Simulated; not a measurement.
# Ta(100) film of 4 layers: lattice stability ahead of a resistivity run

Question: is the lattice of Ta(100) film of 4 layers stable, and if so, what are its coupling constant and resistivity?

Program: an electronic-structure code. Level of theory: DFT LDA, scalar-relativistic, plane waves, PAW. Results are calculated unless marked as measured.

### 1. The starting structure

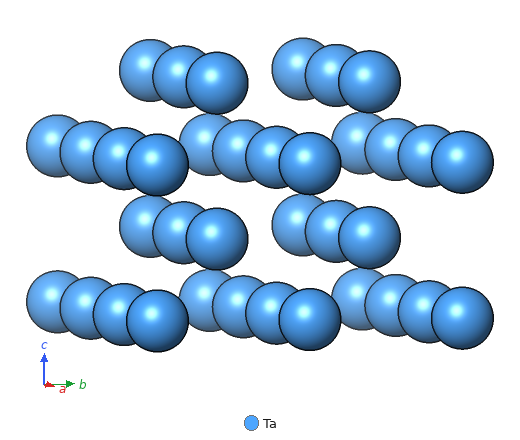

Start, viewed from the side, with the c axis up; tantalum blue. 3×2×1 cells are drawn. Some periodic images of atoms are drawn too.

The cell holds 4 atoms: 4 Ta. Cell: a = 3.310 Å, b = 3.310 Å, c = 15.965 Å, α = 90.0°, β = 90.0°, γ = 90.0°. It derives from Ta. Vacuum lies along c.

### 2. Rough relaxation

The start is far from rest, so a relaxation with loose thresholds does the first part.

input.yaml reads:

```yaml
crystal:
  lattice:
    - [3.31, 0.0, 0.0]
    - [0.0, 3.31, 0.0]
    - [0.0, 0.0, 15.965]
  atoms:
    - { symbol: Ta, position: [0.0, 0.0, 0.3445036] }
    - { symbol: Ta, position: [0.5, 0.5, 0.44816787] }
    - { symbol: Ta, position: [0.0, 0.0, 0.55183213] }
    - { symbol: Ta, position: [0.5, 0.5, 0.6554964] }
  periodic: [true, true, false]
kpoints:
  mp_grid: { grid: [6, 6, 1] }
hamiltonian:
  xc: lda
scf:
  occupations: { method: gaussian, width: 0.1 }
output:
  forces: true
  stress: true
  eigenvalues: true
relax:
  adjacent_minimum: "off"
  f_tol: 0.05
  max_steps: 80
  cell: { stress_2d_tol: 0.02 }
```

Launch:

```bash
$ dft run input.yaml --threads 4 --pin off --max-ram 16384MiB --backend cpu --events-out ev --progress --plain --runs-dir out
```

Numbers of over 12 decimals in the logs are rounded to 6 here.

The program printed:

```text
Warning: crystal.periodic: the lattice vector that does not repeat stood 0.000° off the slab's normal, 15.965 Å along it as the deck builds it. The run solves the slab on a vector along the normal, 33.730 Å long, with every atom where it was (on the deck's vector they left 11.00 Å outside them, and the widest stretch free of ions among them is 1.66 Å). A fractional position that the run reports is one of the run's ce [...]
The last accepted step is kept in <dir> (removed where the run ends without a failure and the disk answers)
crystal.periodic: the lattice vector that does not repeat stood 0.000° off the slab's normal, 15.965 Å along it as the deck builds it. The run solves the slab on a vector along the normal, 33.730 Å long, with every atom where it was (on the deck's vector they left 11.00 Å outside them, and the widest stretch free of ions among them is 1.66 Å). A fractional position that the run reports is one of the run's cell, which [...]
Engine: dft, aarch64-unknown-linux-gnu
Pseudopotentials: kind: paw
Pseudopotential: Ta, paw, valence charge 13, recommended cutoff 420 eV (normal), Ta.paw
Functional definition: SPW92
  exchange = slater_x
  correlation = pw_c
Crystal: 4 atoms, lattice volume = 369.549 Å³
Basis set: ecut = 420 eV, 7297 PW (Γ)
Bands: 32, of which v1, the nominal top of the filled ones, is band 26 counted from 1 (25 counted from 0)
Symmetry: 16 space group operations
Space group: P4/nmm (ITA 129), of the structure as read, at distance tolerance 7.2e-5 Å
k-points: 10 of 36
Non-local potential: Ta, projectors of the file, l = 0: 3, l = 1: 2, l = 2: 2, l = 3: 1
PAW form: soft (Blöchl's): semilocal exchange-correlation on the pseudo side does not see the compensation charge
PAW frozen core: Ta, regenerated for the run's functional, and the local potential with it (the file was generated under x = pbe(κ = 0.804, μ = 0.219515), c = pbe(β = 0.066725))
PAW one-centre angular grid: Ta, 590 points (default); XC on 64 Gauss nodes
Initial density: superposition of atomic densities (neutral atoms: chi_scale 0, normalization atom), corrected by the library's trained network
Initial wavefunctions: pseudopotential atomic-orbital guess
Functional: x = slater, c = lda
SCF iter   1: F=—  HF=-38725.756578 eV  |F-HF|=—  |Δ(HF+E_count)|=         —  Δρ=6.35e-3  dr2=8.69e-1  ethr=1.77e-3  ⟨swp⟩=11.0  Hψ=1968  notcnv=0
preconditioner: auto → LDOS  [metal: Δε(μ)=0.103 eV  Ē_g=3.317 eV  σ=0.100 eV  W_gap=0.50  n_scr=40 (ndim 8)  ℏωp=8.6 eV  f_vac=0.713  D(μ)=4.29/eV (n_scr^D=14)  β→1.0]
SCF iter   2: F=—  HF=-38725.741822 eV  |F-HF|=—  |Δ(HF+E_count)|=   1.48e-2  Δρ=5.88e-3  dr2=9.53e-1  ethr=1.67e-3  ⟨swp⟩=3.8  Hψ=657  notcnv=0  defer=6
SCF iter   3: F=—  HF=-38725.676475 eV  |F-HF|=—  |Δ(HF+E_count)|=   6.53e-2  Δρ=1.21e-3  dr2=3.10e-2  ethr=1.67e-3  ⟨swp⟩=3.0  Hψ=467  notcnv=0  defer=6
SCF iter   4: F=—  HF=-38725.675804 eV  |F-HF|=—  |Δ(HF+E_count)|=   6.71e-4  Δρ=4.97e-4  dr2=1.09e-3  ethr=5.96e-5  ⟨swp⟩=2.9  Hψ=541  notcnv=0  defer=6
SCF iter   5: F=—  HF=-38725.675528 eV  |F-HF|=—  |Δ(HF+E_count)|=   2.76e-4  Δρ=1.45e-4  dr2=1.70e-4  ethr=2.10e-6  ⟨swp⟩=3.6  Hψ=640  notcnv=0  defer=6
SCF iter   6: F=—  HF=-38725.675558 eV  |F-HF|=—  |Δ(HF+E_count)|=   3.05e-5  Δρ=4.64e-5  dr2=2.83e-5  ethr=3.27e-7  ⟨swp⟩=3.1  Hψ=606  notcnv=0  defer=6
SCF iter   7: F=—  HF=-38725.675522 eV  |F-HF|=—  |Δ(HF+E_count)|=   3.69e-5  Δρ=1.83e-5  dr2=4.21e-6  ethr=5.43e-8  ⟨swp⟩=3.3  Hψ=597  notcnv=0  defer=6
SCF iter   8: F=—  HF=-38725.675521 eV  |F-HF|=—  |Δ(HF+E_count)|=   1.09e-7  Δρ=3.46e-6  dr2=2.62e-7  ethr=8.10e-9  ⟨swp⟩=3.6  Hψ=626  notcnv=0  defer=6
SCF iter   9: F=-38725.675521 eV  HF=-38725.675521 eV  |F-HF|=3.85e-9  |Δ(HF+E_count)|=   3.42e-8  Δρ=1.52e-6  dr2=1.50e-8  ethr=1.92e-10  ⟨swp⟩=16.0  Hψ=1843  notcnv=0
SCF 1 converged in 9 iterations: F = -38725.675521 eV  dr2 = 1.50e-8
  greatest PAW one-centre occupation: 1.000 electrons in one spin orbital (limit 2), on the Ta atom at site 2 (counted from 0), in its partial waves of l = 0
relax step   1: F+E_penalty+E_count = -38725.67552146 eV  Δ(F+E_penalty+E_count) = +0.000e0 eV  max|allowed force component| = 1.580e0 eV/Å  Δτ_max = 0.0000 Å  P = -16.211 N/m  Ω = 369.549 Å³  fix = [c, alpha, beta]  reactions: c -0.000 N/m  (9 SCF iters, dr2 threshold 1.00e-7 eV, accepted)
Crystal: 4 atoms, lattice volume = 346.492 Å³
Basis set: ecut = 420 eV, 6801 PW (Γ)
Initial density: handed on by an earlier stage of this run
Initial wavefunctions: those handed on with the density
SCF iter   1: F=—  HF=-38726.504604 eV  |F-HF|=—  |Δ(HF+E_count)|=         —  Δρ=1.29e-2  dr2=3.03e0  ethr=3.10e-3  ⟨swp⟩=17.0  Hψ=2344  notcnv=0
preconditioner: auto → LDOS  [metal: Δε(μ)=0.043 eV  Ē_g=3.900 eV  σ=0.100 eV  W_gap=0.23  n_scr=32 (ndim 8)  ℏωp=8.9 eV  f_vac=0.727  D(μ)=9.47/eV (n_scr^D=66)  β→1.0]
SCF iter   2: F=—  HF=-38726.291977 eV  |F-HF|=—  |Δ(HF+E_count)|=   2.13e-1  Δρ=8.36e-3  dr2=2.87e-1  ethr=3.10e-3  ⟨swp⟩=3.7  Hψ=597  notcnv=0  defer=6
SCF iter   3: F=—  HF=-38726.242770 eV  |F-HF|=—  |Δ(HF+E_count)|=   4.92e-2  Δρ=2.09e-3  dr2=9.18e-2  ethr=5.53e-4  ⟨swp⟩=3.4  Hψ=634  notcnv=0  defer=6
SCF iter   4: F=—  HF=-38726.238791 eV  |F-HF|=—  |Δ(HF+E_count)|=   3.98e-3  Δρ=7.94e-4  dr2=5.86e-3  ethr=1.77e-4  ⟨swp⟩=2.1  Hψ=456  notcnv=0  defer=6
SCF iter   5: F=—  HF=-38726.238300 eV  |F-HF|=—  |Δ(HF+E_count)|=   4.91e-4  Δρ=2.19e-4  dr2=3.40e-4  ethr=1.13e-5  ⟨swp⟩=3.1  Hψ=549  notcnv=0  defer=6
SCF iter   6: F=—  HF=-38726.238304 eV  |F-HF|=—  |Δ(HF+E_count)|=   4.48e-6  Δρ=5.93e-5  dr2=2.72e-5  ethr=6.53e-7  ⟨swp⟩=3.3  Hψ=653  notcnv=0  defer=6
SCF iter   7: F=—  HF=-38726.238304 eV  |F-HF|=—  |Δ(HF+E_count)|=   9.59e-7  Δρ=2.03e-5  dr2=4.29e-6  ethr=5.23e-8  ⟨swp⟩=3.5  Hψ=637  notcnv=0  defer=6
SCF iter   8: F=-38726.238304 eV  HF=-38726.238304 eV  |F-HF|=8.40e-8  |Δ(HF+E_count)|=   8.64e-7  Δρ=6.28e-6  dr2=3.43e-7  ethr=7.69e-10  ⟨swp⟩=14.9  Hψ=2416  notcnv=0
SCF 2 converged in 8 iterations: F = -38726.238304 eV  dr2 = 3.43e-7
relax step   2: F+E_penalty+E_count = -38726.23830449 eV  Δ(F+E_penalty+E_count) = -5.628e-1 eV  max|allowed force component| = 4.578e-1 eV/Å  Δτ_max = 0.1949 Å  P = +1.928 N/m  Ω = 346.492 Å³  energy of the carried Pulay correction = +1.083e-3 eV  fix = [c, alpha, beta]  reactions: c +0.000 N/m  (8 SCF iters, dr2 threshold 4.00e-7 eV, accepted)
Crystal: 4 atoms, lattice volume = 342.507 Å³
Basis set: ecut = 420 eV, 6745 PW (Γ)
iter 1 solved again at ethr=9.04e-4 eV; its pass at ethr=3.10e-3 eV (dr2=4.70e-1 eV) is discarded
[...]
SCF iter   8: F=-38726.298662 eV  HF=-38726.298662 eV  |F-HF|=2.12e-8  |Δ(HF+E_count)|=   7.63e-8  Δρ=2.67e-6  dr2=6.18e-8  ethr=7.69e-10  ⟨swp⟩=13.9  Hψ=1950  notcnv=0
SCF 3 converged in 8 iterations: F = -38726.298662 eV  dr2 = 6.18e-8
relax step   3: F+E_penalty+E_count = -38726.29866236 eV  Δ(F+E_penalty+E_count) = -6.036e-2 eV  max|allowed force component| = 5.434e-1 eV/Å  Δτ_max = 0.1015 Å  P = -1.950 N/m  Ω = 342.507 Å³  energy of the carried Pulay correction = +1.277e-3 eV  fix = [c, alpha, beta]  reactions: c -0.000 N/m  (8 SCF iters, dr2 threshold 4.00e-7 eV, accepted)
[...]
relax step   4: F+E_penalty+E_count = -38726.35736243 eV  Δ(F+E_penalty+E_count) = -5.870e-2 eV  max|allowed force component| = 7.021e-1 eV/Å  Δτ_max = 0.1952 Å  P = -6.315 N/m  Ω = 328.792 Å³  energy of the carried Pulay correction = +1.963e-3 eV  fix = [c, alpha, beta]  reactions: c -0.000 N/m  (10 SCF iters, dr2 threshold 4.00e-7 eV, accepted)
[...]
relax step   5: F+E_penalty+E_count = -38726.42202244 eV  Δ(F+E_penalty+E_count) = -6.466e-2 eV  max|allowed force component| = 7.446e-1 eV/Å  Δτ_max = 0.0898 Å  P = -4.564 N/m  Ω = 317.284 Å³  energy of the carried Pulay correction = +2.560e-3 eV  fix = [c, alpha, beta]  reactions: c -0.000 N/m  (9 SCF iters, dr2 threshold 4.00e-7 eV, accepted)
[...]
relax step   6: F+E_penalty+E_count = -38726.33442262 eV  Δ(F+E_penalty+E_count) = +8.760e-2 eV  max|allowed force component| = 1.774e0 eV/Å  Δτ_max = 0.0739 Å  P = +5.540 N/m  Ω = 304.190 Å³  energy of the carried Pulay correction = +3.264e-3 eV  fix = [c, alpha, beta]  (7 SCF iters, dr2 threshold 4.00e-7 eV, rejected (line search))
[...]
relax step   7: F+E_penalty+E_count = -38726.47552816 eV  Δ(F+E_penalty+E_count) = -5.351e-2 eV  max|allowed force component| = 9.746e-2 eV/Å  Δτ_max = 0.0257 Å  P = -0.952 N/m  Ω = 310.889 Å³  energy of the carried Pulay correction = +2.900e-3 eV  fix = [c, alpha, beta]  reactions: c -0.000 N/m  (11 SCF iters, accepted)
[...]
relax step   8: F+E_penalty+E_count = -38726.47717921 eV  Δ(F+E_penalty+E_count) = -1.651e-3 eV  max|allowed force component| = 1.790e-2 eV/Å  Δτ_max = 0.0068 Å  P = -0.154 N/m  Ω = 310.060 Å³  energy of the carried Pulay correction = +2.945e-3 eV  fix = [c, alpha, beta]  reactions: c -0.000 N/m  (6 SCF iters, dr2 threshold 4.00e-7 eV, accepted)
[...]
relax step   9: F+E_penalty+E_count = -38726.47723275 eV  Δ(F+E_penalty+E_count) = -5.355e-5 eV  max|allowed force component| = 7.488e-3 eV/Å  Δτ_max = 0.0025 Å  P = +0.016 N/m  Ω = 309.953 Å³  energy of the carried Pulay correction = +2.951e-3 eV  fix = [c, alpha, beta]  reactions: c +0.000 N/m  (6 SCF iters, dr2 threshold 2.65e-8 eV, accepted)
Initial wavefunctions: pseudopotential atomic-orbital guess (no wavefunctions were taken with the density)
iter 1 solved again at ethr=1.58e-6 eV; its pass at ethr=3.10e-3 eV (dr2=8.24e-4 eV) is discarded
SCF iter   1: F=—  HF=-38726.475844 eV  |F-HF|=—  |Δ(HF+E_count)|=         —  Δρ=3.93e-5  dr2=5.09e-7  ethr=1.58e-6  ⟨swp⟩=6.2  Hψ=3482  notcnv=0
eigensolver tolerance schedule: the retry pair's looser diagonalisation over-reported the residual by 1618.77 of it (diagonalisation noise at 4.81 of the residual, at the tolerance the schedule requests for it); recorded, not acted on — ethr = c·dr2/N_el stays at c = 1.0e-1
preconditioner: auto → LDOS  [insulator: Δε(μ)=0.142 eV  Ē_g=3.718 eV  σ=0.100 eV  W_gap=0.52  n_scr=20 (ndim 8)  ℏωp=9.4 eV  f_vac=0.703  D(μ)=4.75/eV (n_scr^D=16)  ε∞_Penn≈7.4  β→1.0]
SCF iter   2: F=—  HF=-38726.475808 eV  |F-HF|=—  |Δ(HF+E_count)|=   3.68e-5  Δρ=2.96e-6  dr2=2.09e-7  ethr=9.78e-10  ⟨swp⟩=5.4  Hψ=1093  notcnv=0
SCF iter   3: F=—  HF=-38726.475808 eV  |F-HF|=—  |Δ(HF+E_count)|=   1.09e-8  Δρ=1.64e-6  dr2=8.03e-8  ethr=4.02e-10  ⟨swp⟩=3.7  Hψ=670  notcnv=0
SCF iter   4: F=—  HF=-38726.475808 eV  |F-HF|=—  |Δ(HF+E_count)|=   5.36e-9  Δρ=7.03e-7  dr2=1.43e-8  ethr=1.54e-10  ⟨swp⟩=2.0  Hψ=400  notcnv=0
SCF iter   5: F=—  HF=-38726.475808 eV  |F-HF|=—  |Δ(HF+E_count)|=  3.27e-10  Δρ=1.72e-7  dr2=8.87e-10  ethr=2.74e-11  ⟨swp⟩=2.9  Hψ=541  notcnv=0
SCF iter   6: F=—  HF=-38726.475808 eV  |F-HF|=—  |Δ(HF+E_count)|=  8.73e-11  Δρ=3.50e-8  dr2=2.91e-12  ethr=1.00e-12  ⟨swp⟩=15.7  Hψ=3219  notcnv=0
SCF iter   7: F=-38726.475808 eV  HF=-38726.475808 eV  |F-HF|=6.55e-11  |Δ(HF+E_count)|=  6.55e-11  Δρ=1.39e-8  dr2=2.32e-12  ethr=1.00e-12  ⟨swp⟩=7.5  Hψ=1626  notcnv=0
SCF 10 converged in 7 iterations: F = -38726.475808 eV  dr2 = 2.32e-12
relax step  10: F+E_penalty+E_count = -38726.47580771 eV  Δ(F+E_penalty+E_count) = +1.425e-3 eV  max|allowed force component| = 7.489e-3 eV/Å  Δτ_max = 0.0000 Å  P = -0.004 N/m  Ω = 309.953 Å³  fix = [c, alpha, beta]  reactions: c -0.000 N/m  stress off target by 4.01e-3 N/m on what of the cell is left free  SCF on the basis re-selected at this cell (its energy is not comparable with the rows above)  (7 SCF iters)
basis re-selected at this cell: Δ(F+E_penalty+E_count) = +1.425e-3 eV, ΔP = -0.020 N/m vs the last step (what re-selecting the basis moved, of the pressure what is left beyond the Pulay correction that the steps carried, after the strain that the cell walked since its last selection, with what the two solves' SCF thresholds leave and, on support functions, any second-order correction that the steps lacked; it is no m [...]
SCF converged after 7 iterations
Free energy (F): -38726.475808 eV
Harris-Foulkes:  -38726.475808 eV  (|F-HF|=6.55e-11)
Internal energy: -38726.452035 eV  (E = F + TS)
E sigma→0 (E₀):  -38726.463921 eV
Entropy (-TS):   -0.023773 eV (-5.943 meV/atom)
Fermi energy:    -4.411980 eV
--- Per-component energies (eV) ---
  E_band       = -1643.789350
  E_kinetic    = 1467.129257
  E_local      = -164220.969643  (includes V_loc(G=0)·N_el)
  E_nonlocal   = 84.596512
  E_hartree    = 81155.770148
  E_xc         = -865.396966
  E_vxc        = -813.736218  (∫ρ·V_xc dr)
  E_paw        = -32596.137222  (= ΣΔE_a)
  E_vpaw       = -472.350527  (= ΣTr[D̂ρ^β])
  E_aug_tail   = 0.000603  (compensation charges beyond the density's cutoff)
  E_ewald      = 76247.519665
  E_core_change = 1.035611  (= ΣΔE_core)
  E_smearing   = -0.023773  (= −TS)
  E_closure    = 0.000000  (closes the sum)
  Σ components = -38726.475808   (vs F -38726.475808, Δ=0.00e0)
--- Forces (eV/Å), atoms counted from 1 ---
  atom   1  Ta     0.00000000    -0.00000000    -0.00314895
  atom   2  Ta     0.00000000    -0.00000000    -0.00748919
  atom   3  Ta    -0.00000000     0.00000000     0.00748919
  atom   4  Ta    -0.00000000     0.00000000     0.00314895
  max |Σ_I F_I| component: 8.67e-19 eV/Å
--- 2D stress c σ (N/m, compression-positive) ---
       -0.004012       0.000000      -0.000000
        0.000000      -0.004012       0.000000
       -0.000000       0.000000      -0.000000
  P = ½ c Tr σ = -0.0040 N/m
--- Band table (eV; the first three rows and the last of 10) ---
  k-point 0: bands = [... 22 lower, -5.5885, -5.0302, -4.6778, -4.3769, -4.3769, -3.4396, -3.4396, -3.3753, ... 2 higher]
  k-point 1: bands = [... 22 lower, -5.6670, -5.1732, -4.9089, -4.4030, -4.1403, -3.9327, -3.6501, -2.9276, ... 2 higher]
  k-point 2: bands = [... 22 lower, -5.2640, -5.2582, -5.0397, -4.9827, -4.8875, -3.5538, -3.5224, -3.5007, ... 2 higher]
  k-point 9: bands = [... 22 lower, -6.5496, -6.5496, -4.5448, -4.5448, -1.8313, -1.8313, -1.7332, -1.7332, ... 2 higher]
--- Relaxed structure (9 steps of the walk, 8 accepted, 1 SCFs on fresh bases) ---
  F+E_penalty+E_count = -38726.47580771 eV   max|allowed force component| = 7.489e-3 eV/Å   (the final SCF, on the basis selected at the relaxed cell)
  cell:  # Å, volume = 309.9535 Å³
    - [3.031378, 0, 0]
    - [0, 3.031378, 0]
    - [0, 0, 33.730000104]
  atoms:
    - { symbol: Ta, position: [0, 0, 0.157673] }
    - { symbol: Ta, position: [0.5, 0.5, 0.210455] }
    - { symbol: Ta, position: [0, 0, 0.262862] }
    - { symbol: Ta, position: [0.5, 0.5, 0.315644] }
```

Run time: 19 s. Hardware: 4 threads of Arm Neoverse V2, shared host; peak memory 0.64 GiB.

The steps of the relaxation:

| step | energy less that of the first step (eV) | largest force component (eV/Å) | volume (Å³) |
| --- | --- | --- | --- |
| 1 | 0.0000 | 1.5803 | 369.55 |
| 2 | -0.5628 | 0.4578 | 346.49 |
| 3 | -0.6231 | 0.5434 | 342.51 |
| 4 | -0.6818 | 0.7021 | 328.79 |
| 5 | -0.7465 | 0.7446 | 317.28 |
| 6 | -0.6589 | 1.7744 | 304.19 |
| 7 | -0.8000 | 0.0975 | 310.89 |
| 8 | -0.8017 | 0.0179 | 310.06 |
| 9 | -0.8017 | 0.0075 | 309.95 |
| 10* | -0.8003 | 0.0075 | 309.95 |

Relaxation steps marked * repeat the geometry before them on a plane-wave basis chosen anew for their cell, so energy and pressure can jump there. Relaxation step 6 was tried and not accepted.

The run keeps the 16 symmetry operations that it works with, so distortions that break them were not tested.

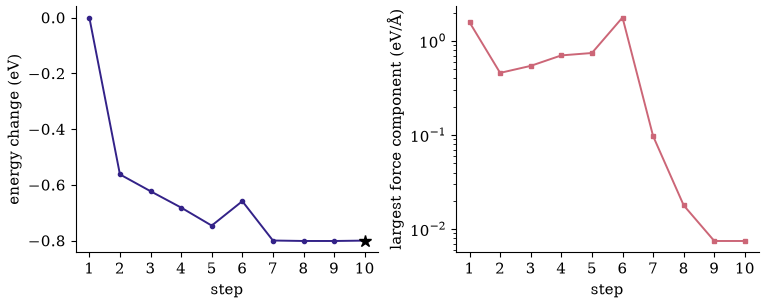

Energy and largest force along the relaxation. Stars mark steps on a basis chosen anew.

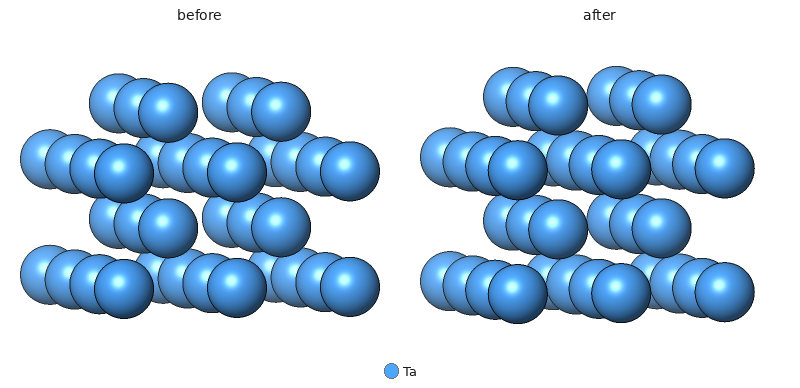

Before and after, at one scale.

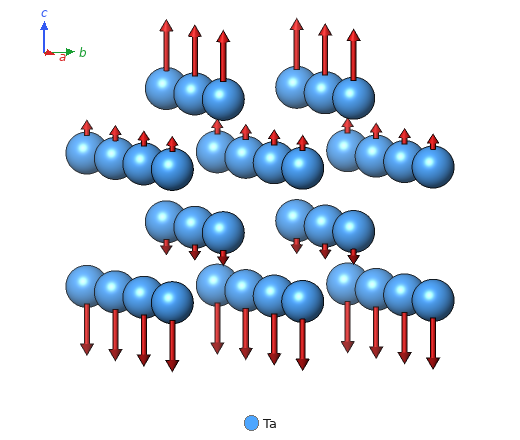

Displacements in the relaxation, exaggerated, measured against the changing cell; the longest in the cell stands for 0.18 Å. 3×2×1 cells are drawn. Some periodic images of atoms are drawn too.

| cell as run | before | after | change |
| --- | --- | --- | --- |
| a (Å) | 3.310 | 3.031 | -8.4 % |
| b (Å) | 3.310 | 3.031 | -8.4 % |

The atoms that moved most (Å, along periodic axes as changes of fractional coordinates times the final cell, across vacuum about the mean position):

| atom | dx | dy | dz | length |
| --- | --- | --- | --- | --- |
| Ta4 | 0.000 | 0.000 | 0.182 | 0.182 |
| Ta1 | 0.000 | 0.000 | -0.182 | 0.182 |
| Ta2 | 0.000 | 0.000 | -0.056 | 0.056 |
| Ta3 | 0.000 | 0.000 | 0.056 | 0.056 |

Final coordinates:

```xyz
4
Lattice="3.0314 0.0000 0.0000 0.0000 3.0314 0.0000 0.0000 0.0000 33.7300" Properties=species:S:1:pos:R:3
Ta    0.0000    0.0000    5.3183
Ta    1.5157    1.5157    7.0987
Ta    0.0000    0.0000    8.8663
Ta    1.5157    1.5157   10.6467
```

Numbers from this step:

```yaml
metallic_on_mesh: yes
gap_on_the_k_mesh: 0 eV
```

The relaxation ends with a largest force component of 0.0075 eV/Å.

(Continued in part 2 of 3.)

[Logs are printed without paths, hosts, clocks, repeated set-up lines and the standing remarks that a program may print on its own settings, such as how far it seeks lower states.]

[Hosts, paths, dates, database ids (printed as entryN), source tags and the programs' standing remarks are cut or masked in the printed files.]
